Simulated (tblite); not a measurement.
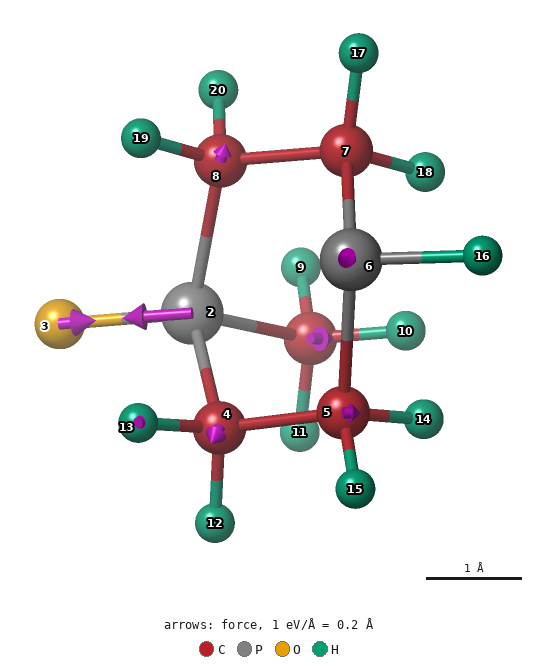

Starting geometry of C$_{5}$H$_{12}$OP$_{2}$ with the computed forces as purple arrows. The picture is a ball-and-stick view, seen from a free direction.

These are results of GFN2-xTB geometry optimisation, gas phase in tblite, not measurements. 

Question: What follows when this structure is relaxed?

Answer: It isn't relaxed: the largest force vector, on a P atom, is 3.79 eV/Å. The final displacements follow the starting forces only in part (cosine between the two patterns 0.32). After 47 geometry steps the energy has fallen by 4.87 kcal/mol. A P atom moves most after the best rigid fit: 0.10 Å. By element the largest moves are P 0.10 Å, H 0.10 Å, C 0.06 Å, O 0.03 Å. Some distances before and after: C–P 1.769 → 1.835 Å, C–P 1.795 → 1.838 Å, O–P 1.509 → 1.467 Å, C–P 1.842 → 1.862 Å. Among the angles between lasting bonds that change: C–P–H 99.2° → 95.1°, P–C–H 110.8° → 107.2°, P–C–H 108.7° → 105.4°.

Run time: the GFN2-xTB geometry optimisation behind this (20 atoms in its input) needed 0.35 s on one thread of Intel Xeon Platinum 8488C, with a peak memory of 0.18 GiB. The host was shared with other jobs, which can slow a run.
